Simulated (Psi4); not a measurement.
**PBE0/cc-pVDZ run of CH6O2Si (SMILES C[SiH](O)O)**

Aim: the vertical ionisation energy of CH6O2Si at PBE0/cc-pVDZ, from 2 runs. 

Program for the calculation: Psi4 1.11.

1 further run of the same task is left out (set aside as unsound or not needed).

## Step 1: The molecule

The species is CH6O2Si (10 atoms), meant as a singlet with charge 0. As SMILES, `C[SiH](O)O`. The shape is that of a PBE0-D4/def2-TZVP optimisation. This is one conformer, not always the lowest.

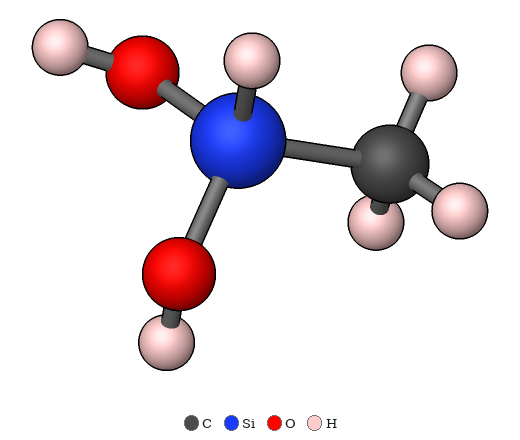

The structure, seen from a chosen angle (carbon dark grey, silicon blue, oxygen red, hydrogen pink).

## Step 2: Energy and gradient at PBE0/cc-pVDZ

Contents of calc.dat:

```
memory 1.6 GB

molecule {
  0 1
  C
  Si 1 1.852247
  O 2 1.64702 1 105.23682
  O 2 1.646462 3 112.15234 1 -122.95067
  H 1 1.093446 2 110.96998 4 64.1615
  H 1 1.092572 5 107.68526 2 -121.13316
  H 1 1.092324 6 108.33348 5 116.96011
  H 2 1.483767 4 103.10569 3 119.21704
  H 3 0.958235 2 117.18085 8 -53.29415
  H 4 0.958374 2 117.57356 8 -176.52039
  symmetry c1
}

set puream true
set e_convergence 1e-09
set d_convergence 1e-08
set scf_type pk
set dft_radial_points 99
set dft_spherical_points 590

energy_value, wavefunction = gradient("pbe0/cc-pVDZ", return_wfn=True)
```

Command:

```bash
$ psi4 -n 1 calc.dat calc.out
```

calc.out:

```text
[...]
  Running in c1 symmetry.
[...]
  Nuclear repulsion =  183.964359296917394
[...]
  Multiplicity = 1
[...]
  Nalpha       = 21
  Nbeta        = 21
[...]
    Number of basis functions: 90
[...]
   @RKS iter   1:  -481.02690524821264   -2.58555e-01   1.07161e-02 ADIIS/DIIS
[...]
   @RKS iter  11:  -481.41795760298390   -4.37694e-12   5.56597e-09 DIIS
[...]
    Orbital Energies [Eh]
    ---------------------
    Doubly Occupied:
       1A    -66.292133     2A    -19.207746     3A    -19.207549
       4A    -10.213293     5A     -5.357061     6A     -3.692956
       7A     -3.691096     8A     -3.689409     9A     -1.034431
      10A     -1.013711    11A     -0.719358    12A     -0.574757
      13A     -0.530407    14A     -0.431759    15A     -0.420970
      16A     -0.404497    17A     -0.389184    18A     -0.383250
      19A     -0.329422    20A     -0.323021    21A     -0.304797
[...]
  @RKS Final Energy:  -481.41795760298390
   => Energetics <=
    Nuclear Repulsion Energy =            183.9643592969173937
    One-Electron Energy =               -1029.8036784426913073
    Two-Electron Energy =                 398.9430249869848808
    DFT Exchange-Correlation Energy =     -34.5216634441948216
    Empirical Dispersion Energy =           0.0000000000000000
    VV10 Nonlocal Energy =                  0.0000000000000000
    Total Energy =                       -481.4179576029839041
[...]
 Multipole Moments:
 ------------------------------------------------------------------------------------
     Multipole            Electronic (a.u.)      Nuclear  (a.u.)        Total (a.u.)
 ------------------------------------------------------------------------------------
 L = 1.  Multiply by 2.5417464519 to convert [e a0] to [Debye]
 Dipole X            :          1.0225068           -0.6833597            0.3391471
 Dipole Y            :         -0.6241422            0.4284604           -0.1956819
 Dipole Z            :          3.4019295           -3.4455179           -0.0435885
 Magnitude           :                                                    0.3939696
[...]
  -Total Gradient:
     Atom            X                  Y                   Z
    ------   -----------------  -----------------  -----------------
       1        0.000033932041     0.000193091636    -0.000371217678
       2        0.013954755369    -0.007561522105     0.010569054338
       3       -0.000726185275     0.022336478937    -0.000234170812
       4       -0.013276143294    -0.013960500382    -0.011625857007
       5       -0.004535339909     0.002785334530     0.001945690076
       6        0.004743503276     0.002576253684     0.001983855081
       7       -0.000048624102    -0.005376533551     0.001928035060
       8        0.003193418341    -0.002866453476    -0.001621639334
       9        0.000529384021     0.000021847504    -0.004794242115
      10       -0.003867573285     0.001858077997     0.002213748539
[...]
```

Wall time 60 s (1 thread of Intel Xeon Platinum 8259CL at 2.50GHz (Skylake/Cascade Lake), shared host); peak memory 1.1 GiB.

## Step 3: The doublet cation at the same level

Contents of job.dat:

```
memory 1600 mb

molecule mol {
  1 2
  C     -2.44341588     0.65724675    -0.27665590
  Si     0.97793327     0.34015070     0.39079536
  O      1.22907787    -2.18452340     2.19359409
  O      2.69285973     0.11054898    -2.19510587
  H     -3.17681859    -1.03897142    -1.20110992
  H     -3.50241840     0.92426505     1.47549816
  H     -2.80510946     2.27485231    -1.50686761
  H      2.05715586     2.58873582     1.67184070
  H      2.87521830    -2.58306664     2.83421124
  H      2.25274251    -1.18599212    -3.38053106
  units au
  symmetry c1
}

set reference uks
set puream true
set e_convergence 1e-09
set d_convergence 1e-08
set scf_type pk
set dft_radial_points 99
set dft_spherical_points 590
set maxiter 100

e, wfn = gradient("pbe0/cc-pVDZ", return_wfn=True)
oeprop(wfn, "DIPOLE", "LOWDIN_CHARGES", "WIBERG_LOWDIN_INDICES", title="PBE0")
```

Command:

```bash
$ psi4 -i job.dat -o job.out -n 1
```

job.out, cut to the lines that bear on the results:

```text
[...]
  Running in c1 symmetry.
[...]
  Nuclear repulsion =  183.964371712465692
[...]
  Multiplicity = 2
[...]
  Nalpha       = 21
  Nbeta        = 20
[...]
    Number of basis functions: 90
[...]
   @UKS iter   1:  -480.68072494512910    8.76261e-02   9.75689e-03 DIIS/ADIIS
[...]
   @UKS iter  19:  -481.03044553312293   -1.34150e-11   6.14493e-09 DIIS
[...]
   @S^2 Observed:                7.576565492E-01
[...]
  @UKS Final Energy:  -481.03044553312293
   => Energetics <=
    Nuclear Repulsion Energy =            183.9643717124656916
    One-Electron Energy =               -1019.1728392448122804
    Two-Electron Energy =                 388.4119533782117628
    DFT Exchange-Correlation Energy =     -34.2339313789880535
    Empirical Dispersion Energy =           0.0000000000000000
    VV10 Nonlocal Energy =                  0.0000000000000000
    Total Energy =                       -481.0304455331229292
[...]
  -Total Gradient:
     Atom            X                  Y                   Z
    ------   -----------------  -----------------  -----------------
       1        0.037937589448    -0.013392563677     0.017074208513
       2       -0.013905818646     0.015629305517    -0.006184221314
       3        0.010429187859    -0.005180483049    -0.009456385832
       4        0.005617921639    -0.015075907082     0.006374907909
       5       -0.008493893360     0.010044800537     0.004089205751
       6       -0.007541305611    -0.001650701097    -0.014161499232
       7       -0.003628085973    -0.005554003725     0.003607104173
       8       -0.000166604166    -0.011971790012    -0.010138401527
       9       -0.013699270277     0.011786334990    -0.001582097687
      10       -0.006555015264     0.015370377358     0.010371308404
[...]
 Multipole Moments:
 ------------------------------------------------------------------------------------
     Multipole            Electronic (a.u.)      Nuclear  (a.u.)        Total (a.u.)
 ------------------------------------------------------------------------------------
 L = 1.  Multiply by 2.5417464519 to convert [e a0] to [Debye]
 Dipole X            :          3.0092142           -3.3620048           -0.3527906
 Dipole Y            :         -0.9540501            1.0518773            0.0978272
 Dipole Z            :          0.2108419           -0.3355948           -0.1247529
 Magnitude           :                                                    0.3867747
[...]
```

Run time: 1.8 min. Hardware: 1 thread of Intel Xeon Platinum 8259CL at 2.50GHz (Skylake/Cascade Lake), shared host; peak memory 1.1 GiB.

## Step 4: Outcome

Level: PBE0/cc-pVDZ.

| quantity | value |
| --- | --- |
| singlet CH6O2Si: total energy | -481.41796 Eh |
| singlet CH6O2Si: dipole moment | 1.00 D |
| singlet CH6O2Si: HOMO energy | -8.29 eV |
| singlet CH6O2Si: LUMO energy | 1.50 eV |
| singlet CH6O2Si: HOMO–LUMO gap | 9.79 eV |
| singlet CH6O2Si: largest force on an atom | 1.157 eV/Å |
| doublet cation: total energy | -481.03045 Eh |
| doublet cation: HOMO energy (highest over α and β) | -14.97 eV |
| doublet cation: LUMO energy (lowest over α and β) | -12.80 eV |
| doublet cation: ⟨S²⟩ | 0.758 |
| doublet cation: largest force on an atom | 2.247 eV/Å |
| vertical ionisation energy (to the doublet cation) | 10.545 eV |

What this shows: The vertical ionisation energy comes to 10.54 eV (1017 kJ/mol). The largest force (singlet CH6O2Si) is 1.16 eV/Å: the shape isn't a stationary point for this species at this level. −ε(HOMO) before ionisation, 8.29 eV, is 2.25 eV below this ionisation energy.
